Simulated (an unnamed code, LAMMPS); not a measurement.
# An extra electron or hole in a frame of amorphous poly(vinyl fluoride) (as short chains C22F10H36) from 300 K (136 atoms), part 2 of 4

Does an extra electron or hole in a frame of amorphous poly(vinyl fluoride) (as short chains C22F10H36) from 300 K (136 atoms) stay spread out, or do the atoms trap it?

unnamed code; Kohn-Sham DFT, LDA, PAW (set soft_2), plane waves.

The cell: 44 C, 20 F and 72 H. The network of contacts between molecules at the start is that of the classical potential that made the cell. The Brillouin zone is sampled at Γ only, in a cell whose shortest periodic width is 11 Å.

So far. Step 2 (Single point at the start): The r.m.s. force at the start is 0.89 eV/Å. Step 3 (Relaxation): The relaxation converged after 11 steps, 5.45 eV below its start, with a largest force component of 0.032 eV/Å.

**4. Single point at the relaxed geometry**

One more single point at the end of the walk gives the fuller output and checks the residual forces.

input.yaml reads:

```yaml
crystal:
  lattice:
    - [10.78108, 0.0, 0.0]
    - [0.0, 10.78108, 0.0]
    - [0.0, 0.0, 10.78108]
  atoms:
    - { symbol: C, position: [0.65065, 0.62493, 0.50327] }
    - { symbol: C, position: [0.54037, 0.68672, 0.44345] }
    - { symbol: C, position: [0.57096, 0.81011, 0.38713] }
    - { symbol: F, position: [0.45941, 0.86376, 0.3464] }
    - { symbol: C, position: [0.65528, 0.79949, 0.27692] }
    - { symbol: C, position: [0.66876, 0.9155, 0.20145] }
    [... 124 atom lines left out ...]
    - { symbol: H, position: [0.97239, 0.02218, 0.54717] }
    - { symbol: H, position: [0.83998, 0.97837, 0.45871] }
    - { symbol: H, position: [0.71102, 0.99458, 0.65507] }
    - { symbol: H, position: [0.96919, 0.99944, 0.77563] }
    - { symbol: H, position: [0.82474, 0.98543, 0.85551] }
    - { symbol: H, position: [0.86456, 0.12728, 0.78004] }
kpoints:
  mp_grid: { grid: [1, 1, 1] }
hamiltonian:
  xc: lda
scf:
  occupations: { method: fermi_dirac, width: 0.025 }
output:
  forces: true
  stress: true
  populations: true
  dos:
    method: { smearing: { sigma: 0.1 } }
    de: 0.1
    projected: { site_lists: { C: [C], F: [F], H: [H] } }
  eigenvalues: true
  write_density: true
  write_potential: true
  volumetric_format: npy
  elf: true
```

Launch:

```sh
$ dft run input.yaml --threads 4 --pin off --max-ram 8192MiB --backend cpu --events-out ev --progress --plain --runs-dir out
```

Numbers of over 12 decimals in the logs are rounded to 6 here.

Output:

```text
[...]
Crystal: 136 atoms, lattice volume = 1253.103 Å³
Basis set: ecut = 420 eV, 24405 PW (Γ)
Bands: 330, of which v1, the nominal top of the filled ones, is band 194 counted from 1 (193 counted from 0)
Symmetry: 1 space group operations
[...]
k-points: 1
[...]
SCF iter   1: F=—  HF=-27693.802623 eV  |F-HF|=—  |Δ(HF+E_count)|=         —  Δρ=1.04e-2  dr2=9.13e-1  ethr=1.77e-3  ⟨swp⟩=6.0  Hψ=1462  notcnv=0  defer=30
[...]
SCF iter   9: F=-27693.514623 eV  HF=-27693.514623 eV  |F-HF|=8.02e-8  |Δ(HF+E_count)|=   6.32e-7  Δρ=2.12e-6  dr2=7.59e-8  ethr=2.58e-11  ⟨swp⟩=17.0  Hψ=2802  notcnv=0
SCF 1 converged in 9 iterations: F = -27693.514623 eV  dr2 = 7.59e-8
[...]
SCF converged after 9 iterations
Free energy (F): -27693.514623 eV
[...]
Internal energy: -27693.514623 eV  (E = F + TS)
E sigma→0 (E₀):  -27693.514623 eV
Fermi energy:    1.604612 eV
[...]
--- Forces (eV/Å), atoms counted from 1 ---
  atom   1  C     -0.00377523    -0.01573537     0.00150973
  atom   2  C     -0.00599848     0.01102565    -0.00074726
  atom   3  C      0.00441933     0.00662114    -0.00460716
  atom   4  F     -0.00360759    -0.00120666     0.00065835
  atom   5  C      0.00681582    -0.01141240    -0.00531634
  atom   6  C     -0.00748092    -0.00343210    -0.00178256
  atom   7  F      0.00722306     0.00817422     0.00551982
  atom   8  C     -0.00238234    -0.00692302     0.00146614
  atom   9  C      0.00218820     0.00432311     0.01692752
  atom  10  F     -0.00059065    -0.00091053    -0.00257323
  atom  11  C     -0.01662106    -0.00424753    -0.00774935
  atom  12  C     -0.00361883    -0.00996169     0.00489954
  atom  13  F     -0.00116477     0.00238064     0.00490465
  atom  14  C      0.00924177     0.01183856     0.00593426
[...]
atom 135  H     -0.00980290    -0.00771546     0.01414811
  atom 136  H     -0.00253486     0.01348882     0.00332227
  max |Σ_I F_I| component: 3.24e-4 eV/Å
--- Stress (GPa, compression-positive) ---
       -0.434877      -0.013492      -0.089626
       -0.013492      -0.435747      -0.073317
       -0.089626      -0.073317      -0.188087
  P = ⅓ Tr σ = -0.3529 GPa (-3.529 kbar)
--- Band table (eV) ---
[...]
--- Löwdin populations: 136 sites ---
  site symbol       q [e]
     0      C      4.4929
     1      C      4.2836
     2      C      3.7982
[...]
135      H      0.8005
  spilling = 0.009414 (of n_electrons = 388.000000)
```

The job ended after 18 s (4 threads of Arm Neoverse V1, shared host; peak memory 1.3 GiB; 66 s of CPU time).

Numbers from this run:

* free energy: -27693.5146 eV
* free energy per atom: -203.6288 eV/atom
* SCF cycles: 9
* pressure: -0.3529 GPa
* r.m.s. force component: 0.00525 eV/Å
* longest force: 0.03278 eV/Å
* Fermi energy: 1.605 eV
* gap (highest filled to lowest empty level): 6.012 eV
* spilling of the projection: 0.009414

Löwdin charges by element (they lack the spilled electrons, 0.027 e an atom on average):

```csv
element,coordination,atoms,mean charge (e),spread,least,most
C,all,44,-0.096,0.273,-0.493,0.211
F,all,20,-0.298,0.0049,-0.308,-0.292
H,all,72,0.192,0.0122,0.165,0.225
```

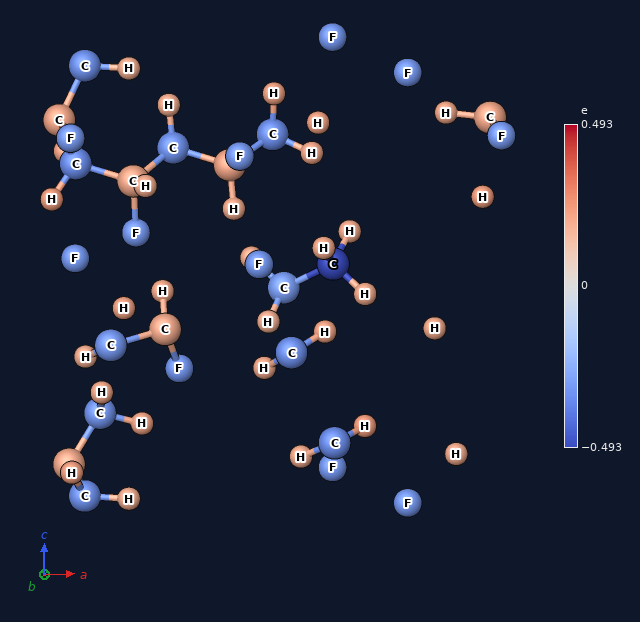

Atoms coloured by Löwdin charge. Drawn is a slice 4 Å thick, seen along the normal of the ac plane. Bonds to atoms that aren't drawn are left out.

Density of states as counts of states in windows of 1 eV (from the Fermi level), total and the larger projections:

```csv
from (eV),to (eV),total,C p,F p,H s,C s
-18,-17,0.3,0.0,0.0,0.1,0.2
-17,-16,16.6,2.2,0.6,2.6,9.9
-16,-15,11.1,2.2,0.4,1.7,6.1
-15,-14,8.3,2.0,0.4,1.3,4.2
-14,-13,7.7,2.2,0.3,1.4,3.6
-13,-12,8.5,2.2,1.2,1.3,3.2
-12,-11,12.3,3.5,2.3,2.2,3.5
-11,-10,23.3,7.0,5.6,4.6,4.7
-10,-9,17.2,8.7,5.4,2.2,0.2
-9,-8,39.5,19.7,13.8,4.0,0.8
-8,-7,28.7,13.3,11.2,3.1,0.8
-7,-6,40.1,15.0,17.5,6.1,1.2
-6,-5,42.9,18.3,13.8,10.0,0.4
-5,-4,47.5,17.5,20.8,8.3,0.5
-4,-3,43.4,19.3,14.6,8.7,0.3
-3,-2,0.5,0.3,0.2,0.1,0.0
-2,2,0.0,0.0,0.0,0.0,0.0
2,3,1.7,0.3,0.0,0.6,0.2
3,4,16.6,4.2,0.6,5.1,1.5
4,5,28.2,8.6,1.4,7.4,2.4
```

Between -26 and -18 eV lie 37 more states.

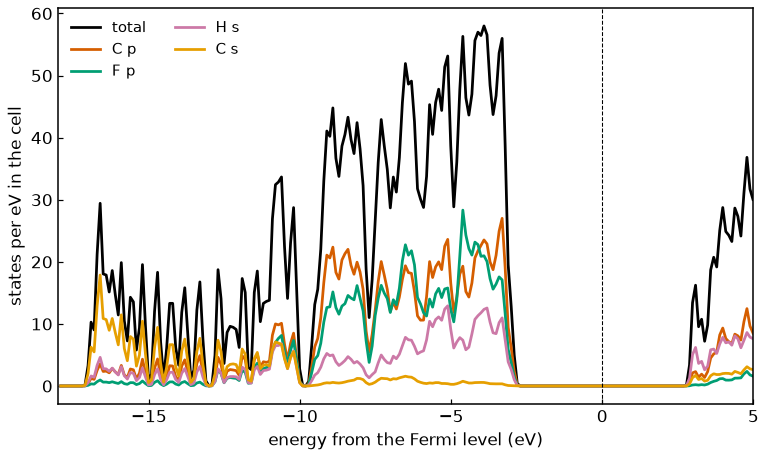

Total and projected density of states, with the broadening of the input.

The levels nearest the highest filled one (over half full), pooled over k-points and spins:

```csv
level less the highest filled one (eV),occupation
-0.320,2
-0.295,2
-0.238,2
-0.226,2
-0.141,2
0,2
6.01,0
6.11,0
6.31,0
6.55,0
6.65,0
6.74,0
```

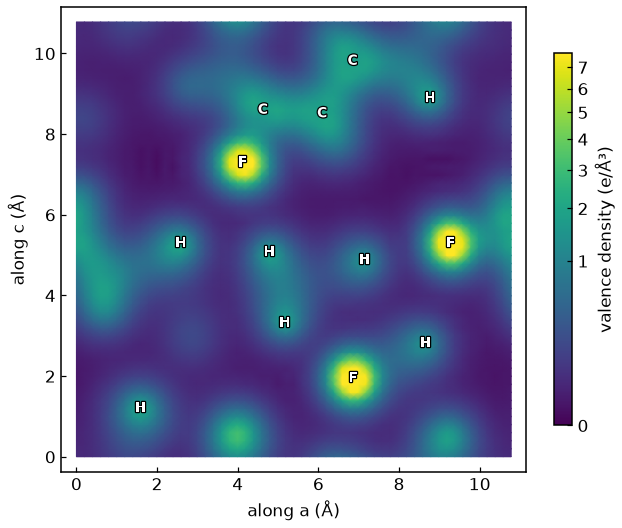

Valence density in the ac plane at fractional y = 0.186, with atoms of C and F and H within 0.2 Å of it. It is the smooth field of the valence electrons, not physical close to the nuclei. The map starts off the cell's origin, so that atoms lie inside it. The colour scale is stretched toward low values.

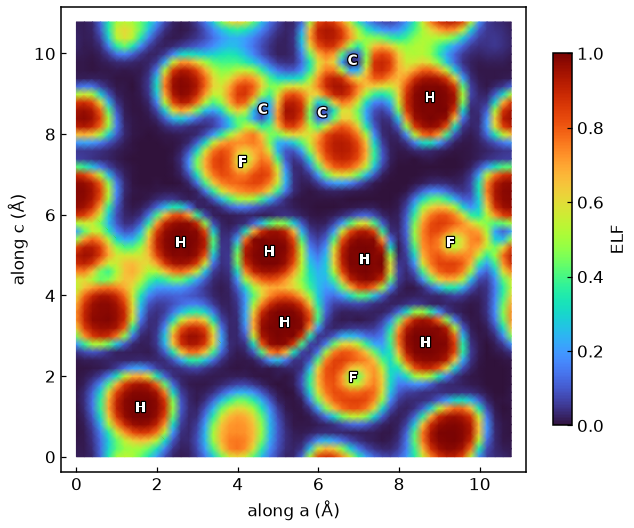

ELF in the ac plane at fractional y = 0.186, with atoms of C and F and H within 0.2 Å of it. It is the smooth field of the valence electrons, not physical close to the nuclei. The map starts off the cell's origin, so that atoms lie inside it.

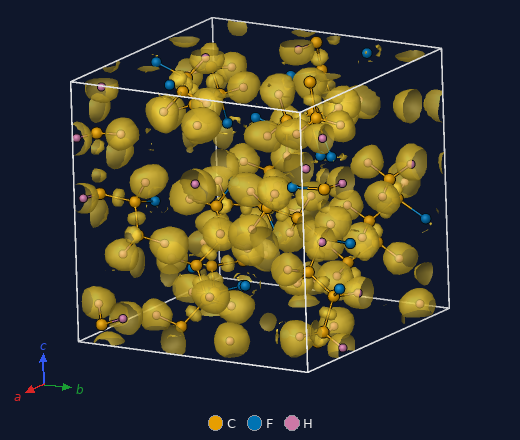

Surface of ELF = 0.85. Bonds to atoms that aren't drawn are left out.

Filled and empty levels are parted by 6.01 eV (at Γ alone); a local or semilocal functional tends to put such gaps too low. In a disordered cell it changes from sample to sample, and tail or defect levels can set it. Mean Löwdin charges: C -0.10, F -0.30, H +0.19 e (they miss 0.94 % of the electrons, so they add up to more than the cell's charge). The largest share in the top eV of filled states is C p (45 % of the projected weight), and in the lowest eV of empty states H s (45 % of the projected weight).

**5. An extra electron, atoms held**

The electron count changes by one with the atoms held: a vertical process, on a uniform background, with spin and a narrow Fermi–Dirac smearing. Its energy against the neutral cell hangs on the program's zero of potential.

input.yaml reads:

```yaml
crystal:
  lattice:
    - [10.78108, 0.0, 0.0]
    - [0.0, 10.78108, 0.0]
    - [0.0, 0.0, 10.78108]
  atoms:
    [... the 136 atom lines of step 4 ...]
total_charge: -1
kpoints:
  mp_grid: { grid: [1, 1, 1] }
hamiltonian:
  xc: lda
scf:
  occupations: { method: fermi_dirac, width: 0.01 }
  lower_state_search: "off"
output:
  forces: true
  stress: true
  populations: true
  dos:
    method: { smearing: { sigma: 0.08 } }
    de: 0.1
    projected: { site_lists: { C: [C], F: [F], H: [H] } }
  eigenvalues: true
  write_density: true
  write_potential: true
  volumetric_format: npy
magnetization:
  spin_polarized: true
  initial_magnetization: 1
```

Output:

```text
[...]
Crystal: 136 atoms, lattice volume = 1253.103 Å³
Basis set: ecut = 420 eV, 24405 PW (Γ)
Bands: 331, of which v1, the nominal top of the filled ones, is band 195 counted from 1 (194 counted from 0)
Symmetry: 1 space group operations
[...]
k-points: 1
[...]
Starting moments: Σ|m| = 1 μB on 136 of 136 sites
[...]
SCF iter   1: F=—  HF=-27839.862954 eV  |F-HF|=—  |Δ(HF+E_count)|=         —  Δρ=8.95e-2 (↑8.95e-2 ↓8.93e-2)  dr2=4.88e2  dr2_m=3.85e-2  M=1.000 μB ∫|m|=1.014 μB  β_m=1.00  ethr=3.10e-3  ⟨swp⟩=6.0  Hψ=2704  notcnv=0  defer=150
[...]
spin=Collinear: Resta preconditioning applied to the charge; magnetization (m = ρ↑ − ρ↓) channel mixes plain (no charge-response kernel on spin).
SCF iter   2: F=—  HF=-27729.585721 eV  |F-HF|=—  |Δ(HF+E_count)|=         —  Δρ=4.22e-2 (↑4.22e-2 ↓4.22e-2)  dr2=1.05e2  dr2_m=2.42e-2  M=0.800 μB ∫|m|=0.835 μB  β_m=0.30  ethr=3.10e-3  ⟨swp⟩=3.0  Hψ=1274  notcnv=0  defer=261
[...]
SCF iter   7: F=—  HF=-27688.953509 eV  |F-HF|=—  |Δ(HF+E_count)|=   2.97e-3  Δρ=1.41e-3 (↑1.41e-3 ↓1.30e-3)  dr2=9.32e-2  dr2_m=2.71e-3  M=1.000 μB ∫|m|=1.023 μB  β_m=0.30  ethr=5.52e-5  ⟨swp⟩=5.0  Hψ=732  notcnv=0  defer=258
[...]
spin-set hold released at iteration 7 (site moments contracting): the magnetisation degrees of freedom join the quasi-Newton model from the next iteration; the mixer history was flushed
SCF iter   8: F=—  HF=-27688.959535 eV  |F-HF|=—  |Δ(HF+E_count)|=   6.03e-3  Δρ=9.26e-4 (↑9.26e-4 ↓9.19e-4)  dr2=3.14e-2  dr2_m=9.35e-4  M=1.000 μB ∫|m|=1.022 μB  β_m=0.44  ethr=2.40e-5  ⟨swp⟩=5.0  Hψ=439  notcnv=0  defer=258
[...]
SCF iter  19: F=-27688.970970 eV  HF=-27688.970970 eV  |F-HF|=1.03e-9  |Δ(HF+E_count)|=  9.46e-11  Δρ=1.48e-7 (↑1.48e-7 ↓1.14e-7)  dr2=1.91e-9  dr2_m=2.31e-11  M=1.000 μB ∫|m|=1.026 μB  ethr=6.21e-12  ⟨swp⟩=5.0  Hψ=2734  notcnv=0
SCF 1 converged in 19 iterations: F = -27688.970970 eV  dr2 = 1.91e-9
[...]
SCF converged after 19 iterations
Magnetization: 1.0000 μB (195.0000 up, 194.0000 down)
Absolute magnetization: 1.0267 μB (∫|ρ↑−ρ↓|, with the PAW one-centre terms)
[...]
Per-site moments (μB) at R_I (Å): [(0.00232784, 0.454746), (0.00114002, 0.454558), (0.000379417, 0.457363), (0.00103542, 0.579513), (0.00212094, 0.455922), [...]
Free energy (F): -27688.970970 eV
[...]
Internal energy: -27688.965486 eV  (E = F + TS)
E sigma→0 (E₀):  -27688.968228 eV
Entropy (-TS):   -0.005485 eV (-0.040 meV/atom)
Fermi energy:    4.542393 eV
[...]
--- Forces (eV/Å), atoms counted from 1 ---
  atom   1  C     -0.05792070     0.07676982     0.02004090
  atom   2  C     -0.02144941    -0.03037134     0.06315571
  atom   3  C     -0.00325526    -0.00645336    -0.07003916
  atom   4  F      0.01064835     0.04611004     0.06848709
  atom   5  C      0.00314396     0.02700154    -0.02619531
  atom   6  C     -0.09716985    -0.08140995    -0.05421995
  atom   7  F      0.08016607     0.09923945     0.06555344
  atom   8  C      0.07851783    -0.02851345     0.00668276
  atom   9  C      0.00984459    -0.05596286     0.03262623
  atom  10  F      0.02800213     0.09731279    -0.02933363
  atom  11  C      0.03846569    -0.04208818    -0.05296653
  atom  12  C      0.06095360    -0.16119478     0.09935527
  atom  13  F     -0.02395924     0.10315760    -0.14250704
  atom  14  C      0.05571332     0.10940210    -0.10578944
[...]
atom 135  H     -0.00780001    -0.00652737     0.00479574
  atom 136  H     -0.00991470     0.01860819     0.00532649
  max |Σ_I F_I| component: 1.25e-4 eV/Å
--- Stress (GPa, compression-positive) ---
       -0.452297       0.013995      -0.094877
        0.013995      -0.476146      -0.086300
       -0.094877      -0.086300      -0.272557
  P = ⅓ Tr σ = -0.4003 GPa (-4.003 kbar)
--- Band table (eV) ---
[...]
--- Löwdin populations: 136 sites ---
  site symbol       q [e]    m [muB]
     0      C      4.5009     0.0096
     1      C      4.2895     0.0049
     2      C      3.8039     0.0044
[...]
135      H      0.8025     0.0012
  spilling = 0.010268 (of n_electrons = 389.000000)
```

The job ended after 48 s (4 threads; peak memory 2.3 GiB).

An extra electron, atoms held: the energy stands 4.54 eV above that of the reference, with a moment of 1.00 μB.

The levels nearest the highest filled one (over half full), pooled over k-points and spins:

```csv
level less the highest filled one (eV),occupation
-6.10,1
-6.01,1
-6.00,1
0,0.922
0.0494,0.078
0.162,0
0.245,0
0.271,0
```

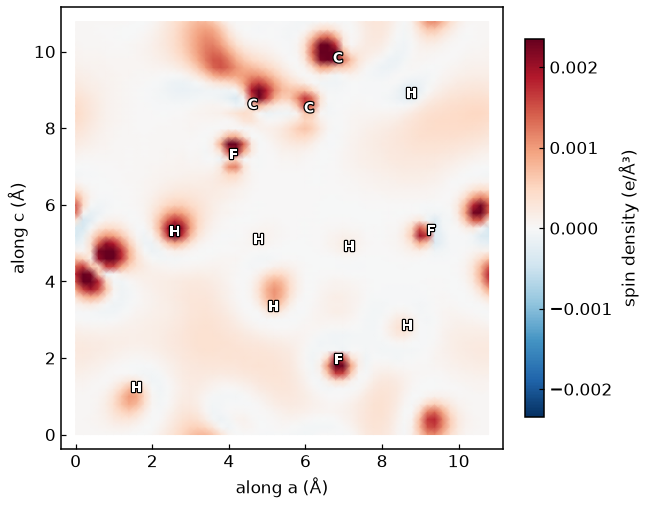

Spin density in the ac plane at fractional y = 0.186, with atoms of C and F and H within 0.2 Å of it. The map starts off the cell's origin, so that atoms lie inside it.

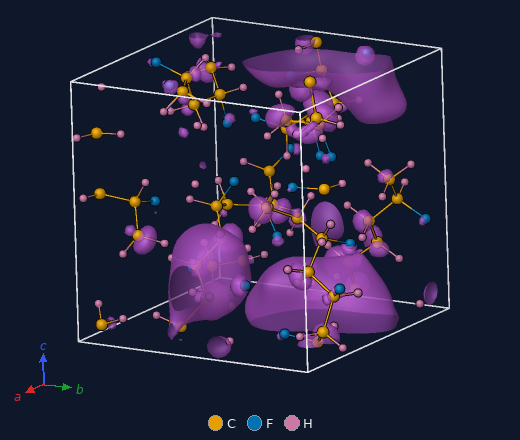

Surface of spin density = 0.0031 e/Å³, which holds about 50 % of the integral of its size. Bonds to atoms that aren't drawn are left out.

(Continued in part 3 of 4.)

[Logs are printed without paths, hosts, clocks, repeated set-up lines and the standing remarks that a program may print on its own settings, such as how far it seeks lower states.]

[Hosts, paths, dates, database ids (printed as entryN), source tags and the programs' standing remarks are cut or masked in the printed files.]
